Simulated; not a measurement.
# Phonon sideband

A model of a colour centre with displaced harmonic modes; the modes are chosen for illustration and stand for no material. The left panel shows three vibrations and how strongly an electronic transition excites each, the right one the spectrum that follows at 77 K. The transition without any vibration lies at 2.351 eV (dashed).

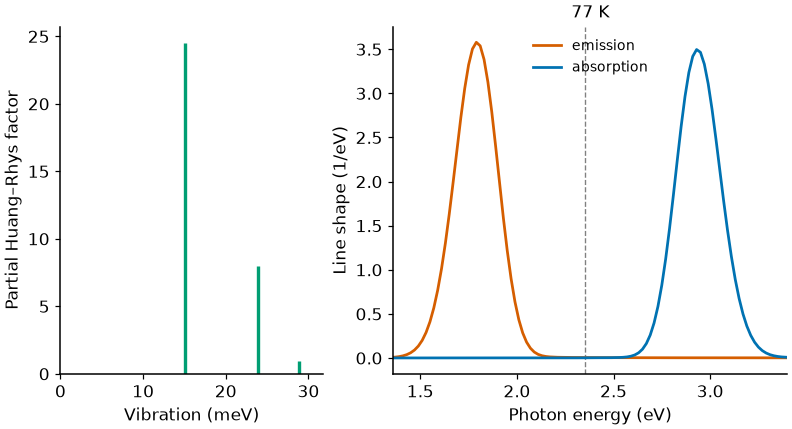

The Huang–Rhys factors add up to 33.42, the mean number of quanta that the transition leaves behind at low temperature. The mode at 15.1 meV carries the largest part of the relaxation energy, which is 0.59 eV in all. At absolute zero the zero-phonon line has a share exp(−33.42) = 3.1 × 10⁻¹⁵ of the line shape, before the factor of the photon energy that emission and absorption add, so the spectrum is all sideband. Emission peaks at 1.790 eV and absorption at 2.930 eV, on either side of the zero-phonon line.

Values given without a source come from calculations.

Run time: 0.4 s on 1 thread of Arm Neoverse N1, shared host (sum-sidebands (post-processing)).
